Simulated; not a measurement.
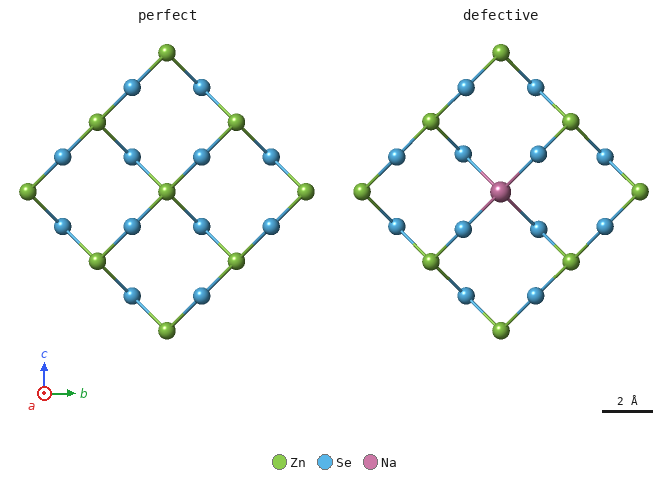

Left: perfect ZnSe. Right: the same region with one point defect, after relaxing the atoms in a supercell of 64 sites. Style: ball-and-stick. Shown: the atoms within 6.0 Å of one point, in a slice 4.2 Å thick across the line of sight, along the a axis.

Method: DFT, PBEsol, PAW, plane waves. (plane-wave cutoff 420 eV; k-point mesh 1 × 1 × 1; mesh shifted by (0.25, 0.25, 0.25); no spin polarisation) Fermi-Dirac smearing of 0.01 eV. A uniform background neutralises the charged cell. The axes drawn are those of the host's conventional cell.

### What kind of defect was made?

A zinc atom is replaced by sodium.

The charge state of the cell is −1.

### What does the relaxation do around it?

In the host the Zn atom has 4 Se at 2.44 Å; the Na atom ends with 4 Se at 2.64 to 2.65 Å. Of the host's atoms, a selenium atom moves furthest from its site, by 0.21 Å.

Limits of the set-up: the cell is charged, on a uniform background, and energies carry no finite-size correction.

The PBEsol relaxation behind this (64 atoms in its input) took 7.6 s of wall time on one NVIDIA GB300 GPU, with 8 threads of Arm Neoverse V2. The machine was shared, so the time is rough. The program was a development build.
